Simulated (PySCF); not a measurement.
## A study: C$_{2}$H$_{2}$F$_{4}$, SMILES `FCC(F)(F)F`

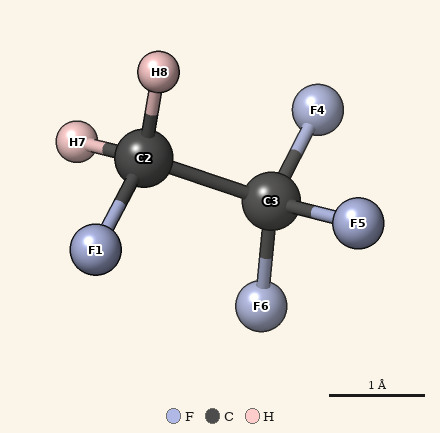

The molecule, with its atoms numbered as below. No frequency check shows the geometry to be a minimum.

Coordinates in Å:

```
F1      -1.9582   -0.1859   -0.0011
C2      -0.9493    0.7232    0.0020
C3       0.4043    0.0088   -0.0003
F4       1.3906    0.9194    0.0067
F5       0.5786   -0.7656    1.0713
F6       0.5819   -0.7523   -1.0795
H7      -1.0316    1.3400   -0.8983
H8      -1.0344    1.3288    0.9111
```

### 1. Bonding charge

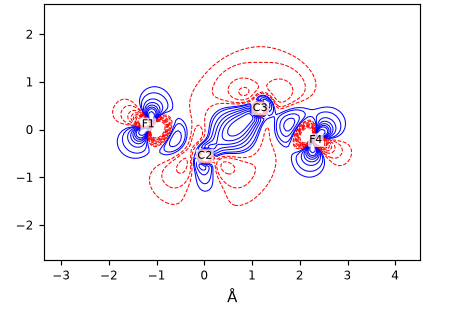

Deformation density (molecule less spherical, spin-averaged free atoms) in the plane of F1, C2, C3 and F4; contours at ±0.05 to ±0.8 e/Å³; solid blue lines: gain, dashed red lines: loss.

Method: PBE0/def2-TZVP; geometry: GFN2-xTB; program: PySCF.

Q: How much density has each bond in this plane gained at its critical point, relative to the free atoms?

A: C2–C3: +0.63 e/Å³ at the bond critical point (bond length 1.53 Å, Mayer order 1.0). C3–F4: +0.14 e/Å³ at the bond critical point (bond length 1.34 Å, Mayer order 1.1). F1–C2: −0.02 e/Å³ at the bond critical point (bond length 1.36 Å, Mayer order 1.0); up to 0.6 Å beside the axis the gain reaches +0.27 e/Å³. In all, 1.8 electrons gather in the regions of gain relative to the promolecule. A small or negative value marks a very polar bond, one between electron-rich atoms, whose free-atom densities already overlap strongly, a long bond to a heavier atom, or a closed-shell contact such as a hydrogen bond.

### 2. Bond critical points

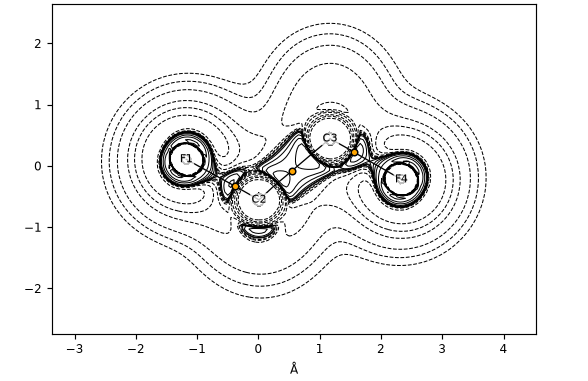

Negative Laplacian of the density (−∇²ρ) in the plane of F1, C2, C3 and F4 (solid lines positive, dashed lines negative, contours at ±0.02 to ±8 a.u.), with bond paths and bond critical points (dots).

Q: Sort the bonds in the plane by the sign of ∇²ρ at their critical points.

A: Concentrated (∇²ρ < 0): C3–F4 (−0.45 a.u.); C2–C3 (−0.74 a.u.); F1–C2 (−0.12 a.u.). At none is it depleted.

Q: Where along F1–C2 does the critical point lie?

A: 0.91 Å from F1 and 0.45 Å from C2.

### 3. Local ionisation energy

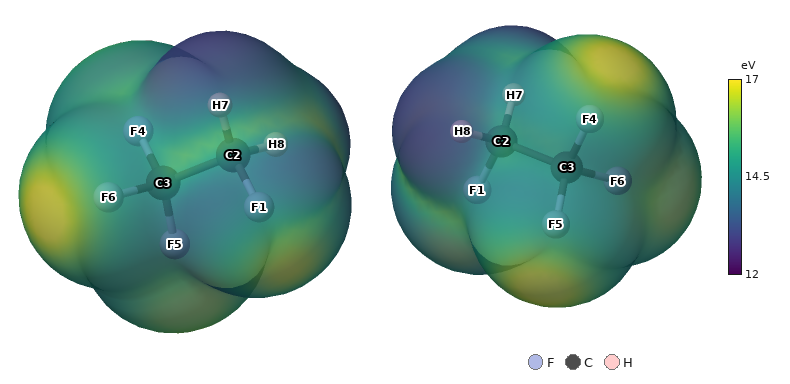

Average local ionisation energy on the surface of electron density 0.001 a.u. (back view left, front view right).

Q: Where are the most loosely bound electrons on this surface?

A: The lowest value is 12.9 eV, 1.3 Å from H8, and at like points elsewhere. Further minima include 13.7 eV, 1.7 Å from F1, and at like points elsewhere; 13.9 eV, 1.7 Å from F1; 14.2 eV, 1.7 Å from F5. For comparison, the highest occupied orbital lies at −10.5 eV.

Q: What volume does the surface enclose, and what is the dipole moment?

A: About 85 Å³; the dipole moment is 2.0 D.

### 4. Removing or adding an electron

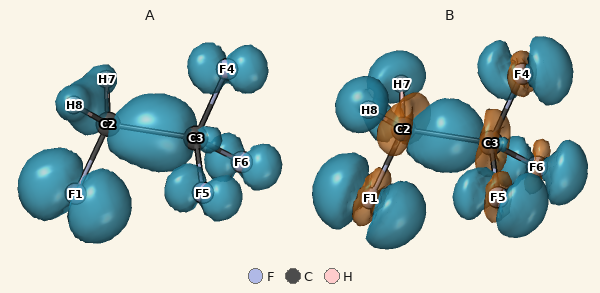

The Fukui function f⁻ from two separate SCF calculations and the density of the HOMO, at ±0.04 e/Å³ (light blue positive, orange negative).

Method: BP86/def2-SVP; geometry: GFN2-xTB; program: PySCF.

Q: Which panel is which, and how good is the frozen-orbital picture?

A: B is f⁻ (it has negative regions), A the HOMO density. The HOMO lies on F1 (42 %), C2 (16 %) and C3 (12 %); f⁻ (Hirshfeld-condensed) is largest on F1 (0.23), F4 (0.14) and F5 and F6 (0.13 each); the vertical ionisation energy is 12.30 eV. Relaxation shifts 27 % of the electron between atoms. The orbital energy is −8.40 eV.

### 5. Localised orbitals

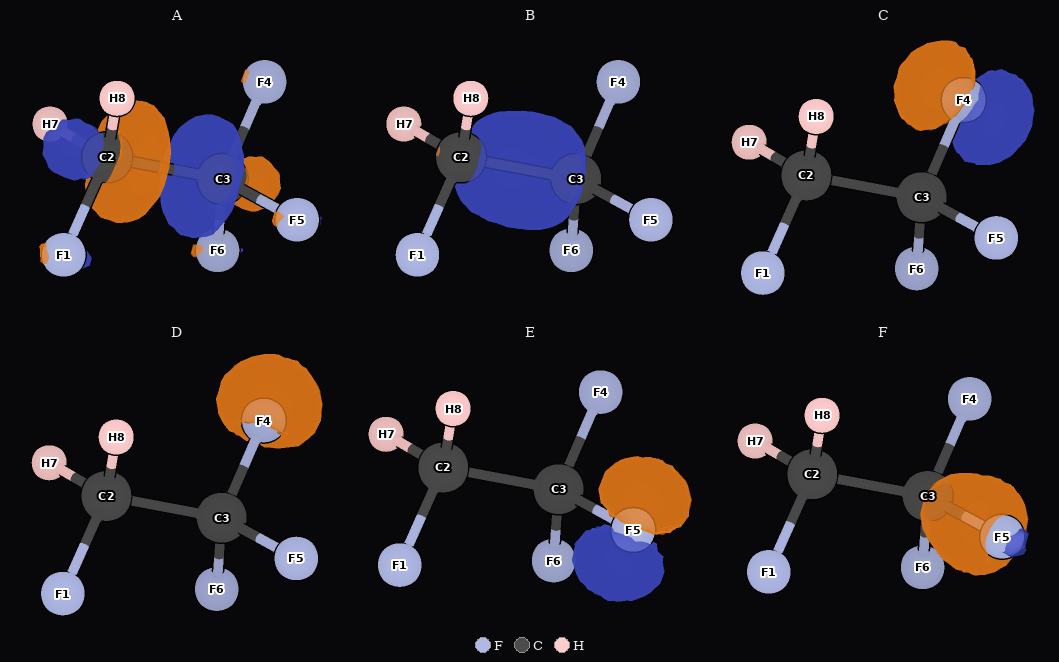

Intrinsic bond orbitals (IBO), occupied and valence-virtual; each surface holds about 70 % of the orbital's density. Energies are diagonal elements of the Fock matrix.

PySCF calculation, CAM-B3LYP/def2-SVP, gas phase; geometry: GFN2-xTB.

Q: Identify each orbital.

A: By panel:
- A: σ* orbital C2–C3 (C2 49 %, C3 46 %; 9.5 eV)
- B: σ bond C3–C2 (C3 52 %, C2 48 %; −19.8 eV)
- C: lone pair on F4 (p-type) (F4 97 %; −14.6 eV)
- D: lone pair on F4 (sp0.4-type) (F4 100 %; −26.0 eV)
- E: lone pair on F5 (p-type) (F5 96 %; −14.7 eV)
- F: σ bond F5–C3 (F5 69 %, C3 31 %; −28.5 eV)

Q: How do all the valence pairs divide up?

A: 19 pairs: 12 lone pairs and 7 σ bonds.

### 6. Stretching a bond

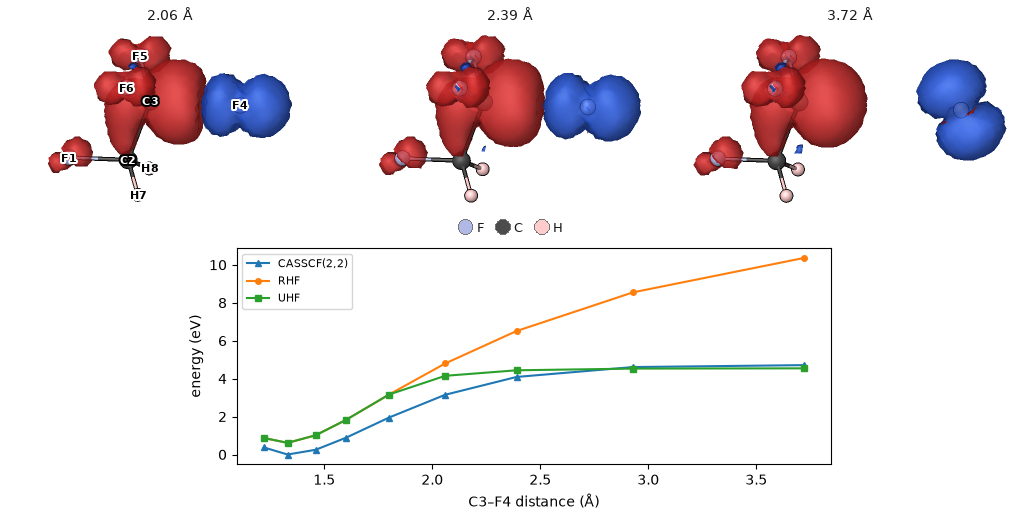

Rigid stretch of the C3–F4 bond. Broken-symmetry UHF spin density at ±0.03 e/Å³ (red: α, blue: β). Below: energies along the scan, from the lowest point of the three curves.

Computed with PySCF, def2-SVP basis, geometry: GFN2-xTB.

Q: How does the broken-symmetry solution share the spin, and how far is it from a pure singlet?

A: At 3.72 Å excess α spin lies mostly on C3 and excess β on F4; the two could be swapped at no cost. ⟨S²⟩ is 0.67 at 2.06 Å, 0.91 at 2.39 Å and 1.01 at 3.72 Å, against 0 for a pure singlet and 1 for an equal mix of singlet and triplet.

Q: Where does the UHF solution part from RHF?

A: Between 1.80 Å (⟨S²⟩ = 0, the two coincide) and 2.06 Å (⟨S²⟩ = 0.67); at 3.72 Å ⟨S²⟩ is 1.01 and UHF lies 5.8 eV below RHF.

Q: How much energy does the stretch cost?

A: By CASSCF, 4.7 eV from the lowest point of the scan (1.33 Å) to 3.72 Å; RHF gives 9.7 eV from its own lowest point. The fragments aren't relaxed and dynamic correlation is missing, so this isn't a bond dissociation energy.

Run times: 4 timed runs behind this (inputs of 8 atoms) took 5.2 s to 2.5 min of wall time each, on one thread of Intel Xeon 6975P-C (Granite Rapids). The hosts were shared, so the times are rough.
